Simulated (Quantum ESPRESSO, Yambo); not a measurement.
# Quasiparticle gap of ZrS2 (1T monolayer) in Yambo, part 2 of 2

Wanted: ground state, empty states, screening and self-energy for ZrS2 (1T monolayer).

Quantum ESPRESSO 7.5 and Yambo 5.3.0; PBE and many-body steps on it, plane waves. Known limits of the many-body steps: not at the basis limit; no spin-orbit coupling.

So far. Step 3 (Bands along the symmetry lines): The gap is 1.195 eV, −0.022 eV from the run before at this level. Step 4 (Empty states on the mesh, 6×6×1 mesh, 376 bands): On this mesh the gap is 1.195 eV.

### 5. Conversion and set-up

This step: Yambo 5.3.0; conversion and set-up on PBE, plane waves, norm-conserving pseudopotentials.

The states are converted to the many-body program's format and the q mesh is built.

Launch:

```sh
> (cd o/x.save; p2y > p2y.log; mv SAVE ../..); yambo > setup.log
```

The log of the run:

```text
 Yambo, version 5.3.0

 [02] CORE Variables Setup
 =========================

  [02.01] Unit cells
  ==================

  Cell kind             :  HCP
  Atoms in the cell     :  Zr  S
  number of Zr atoms    :  1
  number of S  atoms    :  2

  List of atomic masses
  Mass of Zr    :  91.22400
  Mass of S     :  32.06000

  List of atomic coordinates    : [cc]
  Zr1       :   0.00000   0.00000  15.11781  order 1
  S1       : -0.15927E-09   4.0212       17.855      order 2
  S2       :   3.48246   2.01060  12.38053  order 3

  Alat factors          :   6.96493   6.03180  30.23562 [a.u.]
  Direct lattice volume :   1270.23    [a.u.]
  Direct lattice vectors:  A[ 1 ]  A[ 2 ]  A[ 3 ]
   A[ 1 ]:   1.0000     -0.62659E-10   0.0000      [iru]
    6.9649     -0.37795E-09   0.0000      [cc]
   A[ 2 ]: -0.500000  1.000000  0.000000  [iru]
  -3.482463  6.031803  0.000000  [cc]
   A[ 3 ]:  0.000000  0.000000  1.000000  [iru]
    0.00000   0.00000  30.23562  [cc]

  Recip. lattice volume :  0.195280 [a.u.]
  Recip. lattice vectors:  B[ 1 ]  B[ 2 ]  B[ 3 ]
   B[ 1 ]:  1.000000  0.500000  0.000000  [iku]
   0.902118  0.520838 -0.000000  [cc]
   B[ 2 ]:  0.62659E-10   1.0000       0.0000      [iku]
   0.56526E-10   1.0417      -0.0000      [cc]
   B[ 3 ]:  0.000000  0.000000  1.000000  [iku]
  -0.000000 -0.000000  0.207807  [cc]

  [02.02] Symmetries
  ==================

  Inversion symmetry    : yes
  Spatial inversion     : yes
  Inversion index       :   7
  K-space Time-reversal : no
  Magnetic symmetries   : no
  Group table correct   : yes
  Symmetries units      :  [cc]

   [S  1]:   1.0000      0.61381E-26   0.0000      0.15567E-15   1.0000       0.0000       0.0000       0.0000       1.0000
   [S  2]:   1.0000     -0.10853E-09   0.0000     -0.93988E-10  -1.0000       0.0000       0.0000       0.0000      -1.0000
   [S  3]: -0.500000  0.866025  0.000000 -0.866025 -0.500000  0.000000  0.000000  0.000000  1.000000
[...]
[S 11]:  0.500000  0.866025  0.000000  0.866025 -0.500000  0.000000  0.000000  0.000000  1.000000
   [S 12]:  0.500000 -0.866025  0.000000 -0.866025 -0.500000  0.000000  0.000000  0.000000  1.000000

  [02.03] Reciprocal space
  ========================

  nG shells         :   3622
  nG charge         :   75723
  nG WFs            :  11819
  nC WFs            :   9571
  G-vecs. in first 80 shells:  [ Number ]
     1    3    5    7    9   11   17   29   41
    53   55   67   69   81   93   95  107  113
   125  137  139  151  163  175  177  189  195
[...]
787   799   801   825   837   849   861   873
  ...
  Shell energy in first 80 shells:  [ mHa ]
[...]
4232.02      4240.26      4329.37      4337.61      4575.12      4736.88      4774.57      4782.81      4855.82
    4858.19      4882.90      4904.49      4969.27      5077.23      5179.70      5228.37      5276.67      5279.42
[...]
K/Q-points units:
  rlu = crystal or reduced units; cc = cartesian coordinates; iku = interal k-units

  K [1]          [rlu]:  0.000000  0.000000  0.000000
         WF components:   9571
  K [2]          [rlu]: -0.10008E-26  0.16667       0.0000
         WF components:   9527
  K [3]          [rlu]: -0.84639E-26  0.33333       0.0000
         WF components:   9476
  K [4]          [rlu]:  0.45100E-26 -0.50000       0.0000
         WF components:   9422
  K [5]          [rlu]:  0.166667  0.166667  0.000000
         WF components:   9491
  K [6]          [rlu]:  0.166667  0.333333  0.000000
         WF components:   9454
  K [7]          [rlu]:  0.333333  0.333333  0.000000
         WF components:   9498

  [02.05] Energies & Occupations
  ==============================

  [X] === General ===
  [X] Electronic Temperature                        :  0.000000  0.000000 [eV K]
  [X] Bosonic    Temperature                        :  0.000000  0.000000 [eV K]
  [X] Finite Temperature mode                       : no
  [X] El. density                                   :  0.12750E+24 [cm-3]
  [X] Fermi Level                                   : -1.601919 [eV]

  [X] === Gaps and Widths ===
  [X] Conduction Band Min                           :  1.195352 [eV]
  [X] Valence Band Max                              :  0.000000 [eV]
  [X] Filled Bands                                  :  12
  [X] Empty Bands                                   :    13   376
  [X] Direct Gap                                    :  1.687925 [eV]
  [X] Direct Gap localized at k                     :  1
  [X] Indirect Gap                                  :  1.195352 [eV]
  [X] Indirect Gap between kpts                     :   1   4
  [X] Last valence band width                       :  1.513109 [eV]
  [X] 1st conduction band width                     :  1.188339 [eV]

  E @ K [1]:  [eV]
  -48.90577 -26.95860 -26.81277 -26.81277 -12.34445 -11.20320  -3.64999  -2.60011
[...]
occ @ K [1]
[...]
E @ K [2]:  [eV]
[...]
occ @ K [2]
[...]
E @ K [3]:  [eV]
[...]
occ @ K [3]
[...]
E @ K [4]:  [eV]
[...]
occ @ K [4]
[...]
E @ K [5]:  [eV]
[...]
occ @ K [5]
[...]
E @ K [6]:  [eV]
[...]
occ @ K [6]
[...]
E @ K [7]:  [eV]
[...]
occ @ K [7]
[...]
2.000000  2.000000  2.000000  2.000000  0.000000  0.000000  0.000000  0.000000
   0.000000  0.000000  0.000000  0.000000  0.000000  0.000000  0.000000  0.000000

 [03] Transferred momenta grid and indexing
 ==========================================

 IBZ Q-points                                      :   7
 BZ  Q-points                                      :   36

 K/Q-points units:
 rlu = crystal or reduced units; cc = cartesian coordinates; iku = interal k-units

 Q [1]          [rlu]:  0.000000  0.000000  0.000000
 Q [2]          [rlu]:  0.29960E-16  0.16667       0.0000
 Q [3]          [rlu]:  0.59919E-16  0.33333       0.0000
 Q [4]          [rlu]: -0.89879E-16 -0.50000       0.0000
 Q [5]          [rlu]:  0.166667  0.166667  0.000000
 Q [6]          [rlu]:  0.166667  0.333333  0.000000
 Q [7]          [rlu]:  0.333333  0.333333  0.000000

  [03.01] X indexes
  =================

   [03.01.01] Sigma indexes
   ========================

 [06] Game Over & Game summary
```

### 6. Screening and self-energy, 6×6×1 mesh, 376 bands, screening to 176.9 eV

G0W0 replaces the xc potential by the self-energy, built once from these orbitals. Only a window of levels is corrected, while the sums run over the empty bands that the input names.

This step: G0W0 on PBE, plane waves, norm-conserving pseudopotentials.

gw3.in reads:

```
HF_and_locXC
gw0
dyson
ppa
em1d
rim_cut
rim_w
RandQpts= 3000000
RandGvec= 100 RL
CUTGeo= "slab z"
RandGvecW= 9 RL
EXXRLvcs= 58 Ry
VXCRLvcs= 232 Ry
Chimod= "HARTREE"
% BndsRnXp
 1 | 376 |
%
NGsBlkXp= 13 Ry
% LongDrXp
 1 | 1 | 0 |
%
% GbndRnge
 1 | 376 |
%
DysSolver= "n"
ExtendOut
PPAPntXp= 27.21138 eV
% QPkrange
 1 | 1 | 11 | 14 |
 4 | 4 | 11 | 14 |
%
```

Launch:

```sh
> OMP_NUM_THREADS=1 mpirun -n 8 yambo -F gw3.in -J gw3 -C gw3 > gw3.log
```

The log of the run:

```text
 Yambo, version 5.3.0

 [02] CORE Variables Setup
 =========================

  [... cell, symmetries and grids as in the set-up ...]

  [02.05] Energies & Occupations
  ==============================

  [X] === General ===
  [X] Electronic Temperature                        :  0.000000  0.000000 [eV K]
  [X] Bosonic    Temperature                        :  0.000000  0.000000 [eV K]
  [X] Finite Temperature mode                       : no
  [X] El. density                                   :  0.12750E+24 [cm-3]
  [X] Fermi Level                                   : -1.601919 [eV]

  [X] === Gaps and Widths ===
  [X] Conduction Band Min                           :  1.195352 [eV]
  [X] Valence Band Max                              :  0.000000 [eV]
  [X] Filled Bands                                  :  12
  [X] Empty Bands                                   :    13   376
  [X] Direct Gap                                    :  1.687925 [eV]
  [X] Direct Gap localized at k                     :  1
  [X] Indirect Gap                                  :  1.195352 [eV]
  [X] Indirect Gap between kpts                     :   1   4
  [X] Last valence band width                       :  1.513109 [eV]
  [X] 1st conduction band width                     :  1.188339 [eV]

 [03] Transferred momenta grid and indexing
 ==========================================

 IBZ Q-points                                      :   7
 BZ  Q-points                                      :   36

 K/Q-points units:
 rlu = crystal or reduced units; cc = cartesian coordinates; iku = interal k-units

 Q [1]          [rlu]:  0.000000  0.000000  0.000000
 Q [2]          [rlu]:  0.29960E-16  0.16667       0.0000
 Q [3]          [rlu]:  0.59919E-16  0.33333       0.0000
 Q [4]          [rlu]: -0.89879E-16 -0.50000       0.0000
 Q [5]          [rlu]:  0.166667  0.166667  0.000000
 Q [6]          [rlu]:  0.166667  0.333333  0.000000
 Q [7]          [rlu]:  0.333333  0.333333  0.000000

 [04] Coloumb potential Random Integration (RIM)
 ===============================================

 Performing RIM of v_slab

  [04.01] RIM initialization
  ==========================

  * Diagonal components only detected *

  8 x (sBL volume)        :  0.043395 [a.u.]
  sBZ random points       :  3000000
  Points outside the sBZ  :  24000829
  RL volume               :  0.195280 [a.u.]
  Integrated volume       :  0.195273 [a.u.]

  [04.02] RIM integrals
  =====================

  Gamma point sphere radius             :  0.040765 [a.u.]
  Points outside the sphere             :  2398884
  [Int_sBZ(q=0) 1/q^2]*(Vol_sBZ)^(-1/3) =:  7.554583
                                 should be <:  7.795600

  Summary of Coulomb integrals for non-metallic bands |Q|[au] RIM/Bare

  Q [1] 0.100000E-4 0.969083 * Q [2] 0.173613 1.030105
  Q [5] 0.300706 1.033098 * Q [3] 0.347225 1.028625
  Q [6] 0.459336 1.018968 * Q [4] 0.520838 1.015230
  Q [7] 0.601412 1.011521
  Non-periodic chartesian directions : none
  Optical renormalization            :  30.23562 [au]
  Polarizability dimension           : length

 [05] Coloumb potential CutOffslab
 =================================

 Cut directionsZ
 Slab Cutoff:Z
 Symmetry test passed : yes

 [06] Dipoles
 ============

  [06.01] Setup: observables and procedures
  =========================================

  [WARNING] [x,Vnl] slows the Dipoles computation. To neglect it rename the ns.kb_pp file

 [07] Dynamic Dielectric Matrix (PPA)
 ====================================

 [SLK-Inversion]  Pools        :  2
 [SLK-Inversion]  BLACS grid   :  2  2

 [WR./gw3//ndb.pp]---------------------------------------------------------------
  Brillouin Zone Q/K grids (IBZ/BZ)                :    7   36    7   36
  RL vectors                                       :  11833 [WF]
  Coulomb cutoff potential                         : slab z
  Electronic Temperature                           :  0.000000 [K]
  Bosonic    Temperature                           :  0.000000 [K]
  PPA    diel. fun.  energies                      : Perdew, Burke & Ernzerhof(X)+Perdew, Burke & Ernzerhof(C)
  wavefunctions                                    : Perdew, Burke & Ernzerhof(X)+Perdew, Burke & Ernzerhof(C)
  Global Gauge                                     : length
  X matrix size                                    :   977
  X band range                                     :     1   376
  X e/h energy range                               : -1.000000 -1.000000 [eV]
  X Time ordering                                  : R
  X Hxc Kernel                                     : HARTREE
  X Drude frequency                                :  0.000000  0.000000
  X poles                                          :  100.0000 [o/o]
  RL vectors in the sum                            :  11833
  [r,Vnl] included                                 : yes
  Field direction                                  :  0.707107E-5  0.707107E-5   0.00000
  BZ energy Double Grid                            : no
  BZ energy DbGd points                            : 0
  BZ Q point size factor                           : -1.000000
  X Optical Averaged directions                    : none

 [08] Local Exchange-Correlation + Non-Local Fock
 ================================================

 [VXC] Plane waves :   75723
 [EXS] Plane waves :   9583

 QP @ state[ 1 ] K range:  1  1
 QP @ state[ 1 ] b range:  11  14
 QP @ state[ 2 ] K range:   4   4
 QP @ state[ 2 ] b range:  11  14

 [xc] Functional : Perdew, Burke & Ernzerhof(X)+Perdew, Burke & Ernzerhof(C)
 [xc] LIBXC used to calculate xc functional
  PP Number of Atomic Species                      :  2
  NLCC RL compoments                               :   75723
  PP Number of Atomic Species                      :  2
  NLCC RL compoments                               :   75723

 [xc] E_xc :  -10.43690 [Ha]
      E_xc :  -20.87379 [Ry]

  Local XC kind (lXC) : Perdew, Burke & Ernzerhof(X)+Perdew, Burke & Ernzerhof(C)
  Non-Local XC kind (nlXC) : Hartree-Fock

  Corrections @ K [1] :  [eV]
 <11|nlXC|11> = -15.89580 -0.13181E-17 <11|lXC|11> = -13.53777  0.000000
 <12|nlXC|12> = -15.89580 -0.92997E-17 <12|lXC|12> = -13.53777  0.000000
 <13|nlXC|13> = -8.594984  0.15779E-17 <13|lXC|13> = -13.98419  0.000000
 <14|nlXC|14> = -8.594969  0.29898E-17 <14|lXC|14> = -13.98419 -0.75527E-15

  Corrections @ K [4] :  [eV]
 <11|nlXC|11> = -15.70528  0.53255E-17 <11|lXC|11> = -12.61258  0.18882E-15
 <12|nlXC|12> = -16.08817  0.59087E-17 <12|lXC|12> = -13.17480  0.000000
 <13|nlXC|13> = -8.417988  0.30690E-17 <13|lXC|13> = -12.97713  0.000000
 <14|nlXC|14> = -8.697445 -0.14080E-17 <14|lXC|14> = -15.31655 -0.11801E-16

 [09] Dyson equation: Newton solver
 ==================================

  [09.01] RIM-W interpolation
  ===========================

  [WARNING] RIM-W works only for 2D semiconductors with slab cutoff
  Found compatible q grid: 2D
  q_min[ 1 ]:  0.16667      0.12822E-11   0.0000     [rlu]
   0.166667  0.083333  0.000000 [iku]
  q_min[ 2 ]:  0.29960E-16  0.16667       0.0000     [rlu]
   0.10443E-10  0.16667       0.0000     [iku]
  G-vectors :   9
  G-vectors loaded:   63
  Number of interpolated frequencies:  2

  Evaluating coefficients q = 0
  Evaluating coefficients q = 0

  [09.02] RIM-W integrals
  =======================

  8 x (sBL volume)        :  0.043395 [a.u.]
  sBZ random points       :  3000000
  Points outside the sBZ  :  24000829
  RL volume               :  0.195280 [a.u.]
  Integrated volume       :  0.195273 [a.u.]

  [09.03] RIM integrals
  =====================

  Comparison between head Wc = W - v averages: < Wc > [au] RIM-W/RIM

   < -Wc [Q = 1] > 0.331355E-1 0.419351E-4 * < -Wc [Q = 2] > 0.004785 0.004602
   < -Wc [Q = 3] > 0.864032E-3 0.846910E-3 * < -Wc [Q = 4] > 0.296439E-3 0.293429E-3
   < -Wc [Q = 5] > 0.001256 0.001225 * < -Wc [Q = 6] > 0.415823E-3 0.411010E-3
   < -Wc [Q = 7] > 0.200425E-3 0.199015E-3

  Comparison between head Wc = W - v averages: < Wc > [au] RIM-W/RIM

   < -Wc [G = 1,G`=0] > 0.331355E-1 0.419351E-4 * < -Wc [G = 2,G`=0] >-0.002141 0.000000
   < -Wc [G = 3,G`=0] >-0.002141 0.000000 * < -Wc [G = 4,G`=0] > 0.496182E-4  0.00000
   < -Wc [G = 5,G`=0] > 0.496368E-4  0.00000 * < -Wc [G = 6,G`=0] > 0.116566E-3  0.00000
   < -Wc [G = 7,G`=0] > 0.116533E-3  0.00000 * < -Wc [G = 8,G`=0] >-0.329687E-4  0.00000
   < -Wc [G = 9,G`=0] >-0.329632E-4  0.00000

 [10] G0W0 (W PPA)
 =================

 [  GW  ] Bands range     :     1   376
 [GW/PPA] G damping       :  0.100000 [eV]

 QP @ state[ 1 ] K range:  1  1
 QP @ state[ 1 ] b range:  11  14
 QP @ state[ 2 ] K range:   4   4
 QP @ state[ 2 ] b range:  11  14

  Sc/G bands                                       :     1   376
  Sc/G damping                                     :  0.100000 ev
  Sc bands terminator                              : no
  Sx RL components                                 :   9583

  QP @ state[ 1 ] K range                          :  1  1
  QP @ state[ 1 ] b range                          :  11  14
  QP @ state[ 2 ] K range                          :   4   4
  QP @ state[ 2 ] b range                          :  11  14
  GF energies kind                                 : Perdew, Burke & Ernzerhof(X)+Perdew, Burke & Ernzerhof(C)
  GF WF`s kind                                     : Perdew, Burke & Ernzerhof(X)+Perdew, Burke & Ernzerhof(C)
  Xs energies kind                                 : Perdew, Burke & Ernzerhof(X)+Perdew, Burke & Ernzerhof(C)
  Xs WF`s kind                                     : Perdew, Burke & Ernzerhof(X)+Perdew, Burke & Ernzerhof(C)

 [14] Game Over & Game summary
```

Numbers from this step:

* G0W0 gap on the points computed: 2.685 eV
* starting gap on the mesh: 1.195 eV
* k of the valence top: 0, 0, 0
* k of the conduction bottom: 0, -0.5, 0
* least direct G0W0 gap on the computed points: 3.336 eV
* Z at the valence top: 0.7425
* Z at the conduction bottom: 0.7538

The gap on the mesh goes from 1.20 eV to 2.69 eV, a correction of +1.49 eV. The start differs from the 1.22 eV found before because the two sample other k points.

Limits: finite bands, cutoff and mesh; no spin-orbit coupling. v1 is the top filled band, c1 the lowest empty one. Levels before and after the correction, in eV, zero at the valence-band top of each column:

|  | conduction bottom | valence top |
| --- | --- | --- |
| Kohn-Sham | 1.20 | 0.00 |
| G0W0 | 2.69 | 0.00 |

|  | level | energy (eV) |
| --- | --- | --- |
| Kohn-Sham | Γ v2-v1 | 0.000 |
| Kohn-Sham | Γ c1-c2 | 1.688 |
| Kohn-Sham | (0 -0.5 0) v2 | -1.110 |
| Kohn-Sham | (0 -0.5 0) v1 | -0.926 |
| Kohn-Sham | (0 -0.5 0) c1 | 1.195 |
| Kohn-Sham | (0 -0.5 0) c2 | 3.358 |
| G0W0 | Γ v2-v1 | 0.000 |
| G0W0 | Γ c1-c2 | 3.336 |
| G0W0 | (0 -0.5 0) v2 | -1.213 |
| G0W0 | (0 -0.5 0) v1 | -0.999 |
| G0W0 | (0 -0.5 0) c1 | 2.685 |
| G0W0 | (0 -0.5 0) c2 | 5.174 |

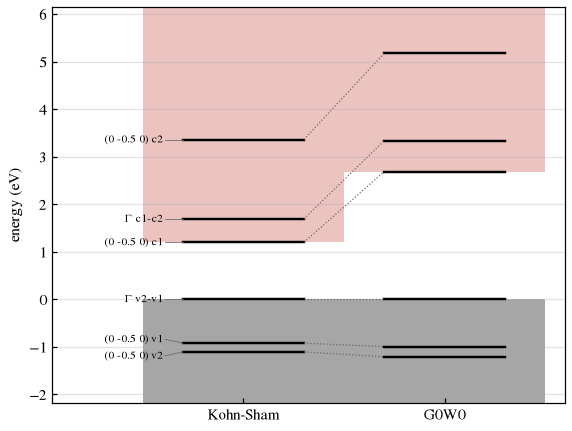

Levels before and after the correction. Shaded: valence and conduction bands.

### 7. Where the time went

Times are wall times on the hardware named with each run, good to a factor of about two.

| step | time | memory (GiB) |
| --- | --- | --- |
| ground state | 13 s | 0.79 |
| bands along the symmetry lines | 6.2 s | 0.7 |
| empty states on the mesh | 51 s | 1.8 |

### 8. Results

```json
{"PBE gap": "1.20 eV, indirect", "G0W0 gap on the mesh": "2.69 eV", "GW settings": "6×6×1 mesh, 376 bands, screening to 176.9 eV, Godby-Needs plasmon pole", "known limits": "not at the basis limit; no spin-orbit coupling"}
```

G0W0 moves the gap on the mesh from 1.20 eV to 2.69 eV (+1.49 eV), with Z of 0.74 and 0.75 at the edges. Only 2 of the mesh's irreducible points were corrected, so a valley elsewhere could overtake. The dearest step here is «screening and self-energy». Bands and cutoff are finite, so the gap is not at the basis limit. The miss can reach some tenths of an eV and take either sign; the mesh is an error of its own. In the G0W0 run levels were corrected at 2 k points alone, so a gap called «on the mesh» is the least over those, and an edge elsewhere would be missed. The many-body steps are scalar-relativistic: spin-orbit coupling is not in them.

[Paths, hosts, dates, memory and timing lines, banners, echoed tables and standing remarks are left out of the program output.]

[Logs are printed without paths, hosts, clocks, repeated set-up lines and the standing remarks that a program may print on its own settings, such as how far it seeks lower states.]

[Runs of the session that timed out or met a known fault of the program may be left out.]

[Hosts, paths, dates, database ids (printed as entryN), source tags and the programs' standing remarks are cut or masked in the printed files.]
